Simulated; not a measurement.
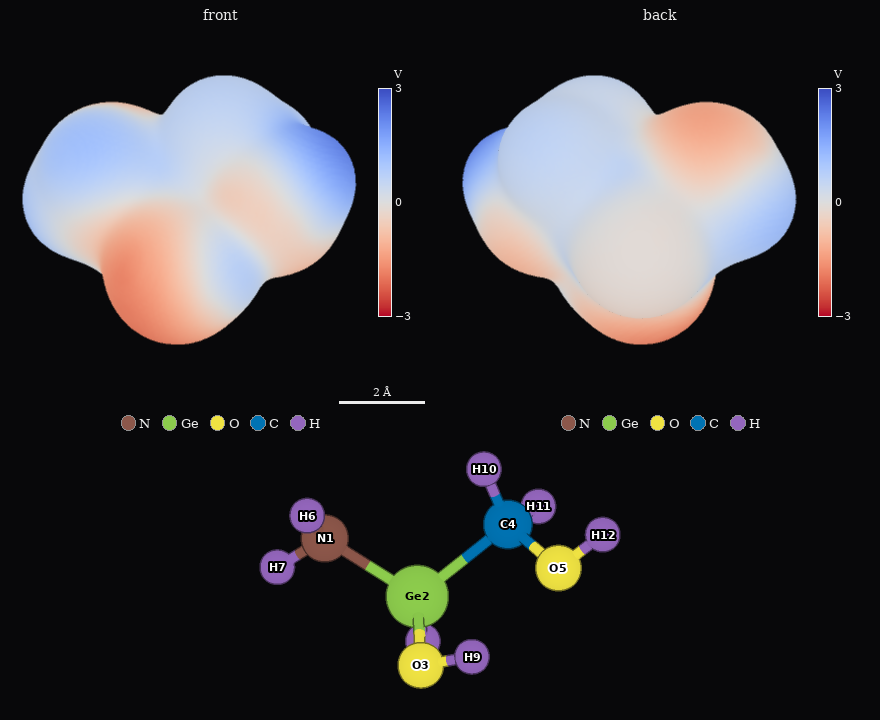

Figure. CH₇GeNO₂. The electrostatic potential painted on the density surface at 0.001 e/bohr³, seen from the front and from behind; red is negative and blue positive. The bare structure is drawn below in the same view.

Level of theory: RKS PBE0-D4/def2-SVP.

```xyz
12

N    -1.7510   -0.3508    1.1217
Ge   -0.4085   -0.7268   -0.0533
O     1.0002   -1.4976    0.7217
C     0.3516    0.9573   -0.7357
O     1.7447    0.7360   -0.8178
H    -1.4476    0.0815    1.9908
H    -2.3530   -1.1377    1.3477
H    -1.0087   -1.6514   -1.1268
H     1.7783   -0.9982    0.4308
H     0.0896    1.7687   -0.0290
H    -0.0967    1.2171   -1.7132
H     2.1781    1.5466   -1.1029
```

Describe the electrostatic potential map.

The most negative region (about −1.8 V) lies over O3, the most positive (about +2.1 V) over H12. O3 is a likely acceptor of a hydrogen bond.

Cost: the PBE0-D4/def2-SVP relaxation behind this (12 atoms in its input) took 94 s of wall time on 2 threads of Arm Neoverse V2, with a peak memory of 0.31 GiB. The host was shared, and the program was a development build.
